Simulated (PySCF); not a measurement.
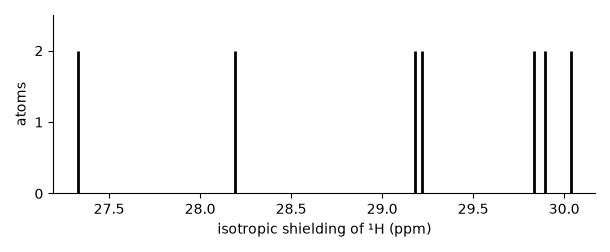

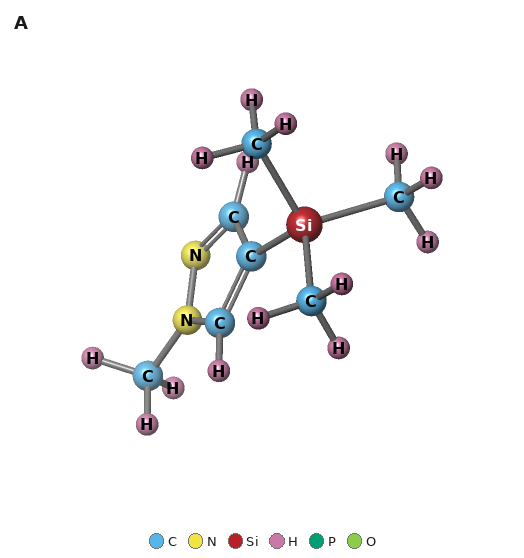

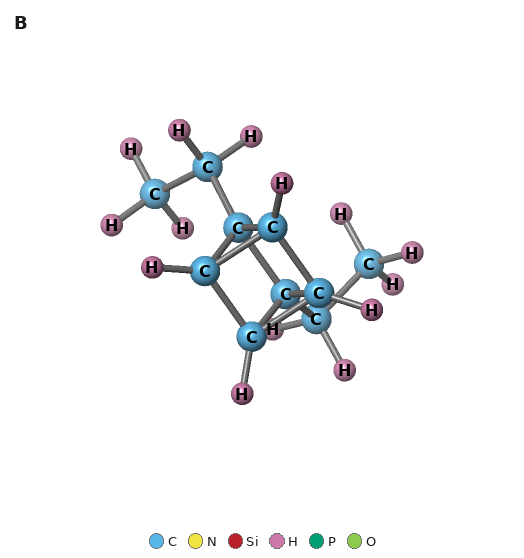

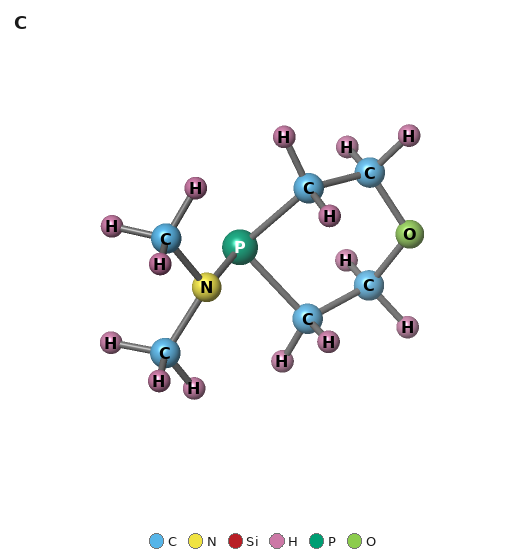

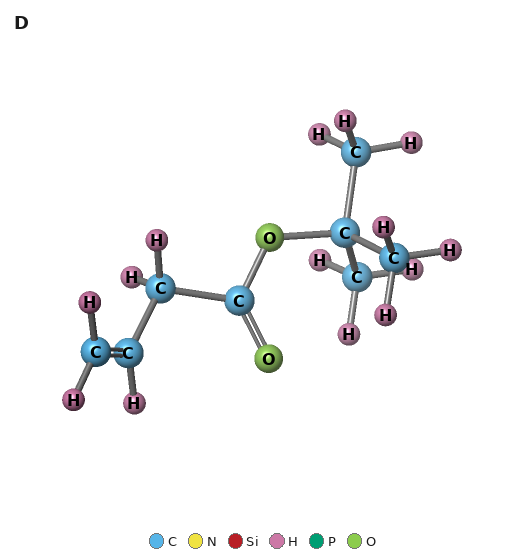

The sticks are computed shieldings of one of the molecules, for one fixed geometry (GFN2-xTB) with near-equal lines merged to their mean. Low shielding means a high chemical shift. Method: GIAO PBE0/pcSseg-1 NMR shielding, non-relativistic, gas phase (PySCF 2.14.0).

Which molecule gives this pattern?

Answer. C, `CN(C)P1CCOCC1`. Its 14 H atoms give lines at 27.33 (2 atoms), 28.19 (2 atoms), 29.18 (2 atoms), 29.22 (2 atoms), 29.84 (2 atoms), 29.89 (2 atoms), 30.04 (2 atoms) ppm.

The geometry is semi-empirical. Around P, Si such bond lengths and angles can be off by a tenth of an ångström or more and by several degrees, and values that hang on the shape move with them.

Timing: 4 timed runs behind this (PBE0/pcSseg-1 NMR shielding; inputs of 23 to 24 atoms) took 42 s to 2.3 min of wall time each, on one thread (processor not recorded).
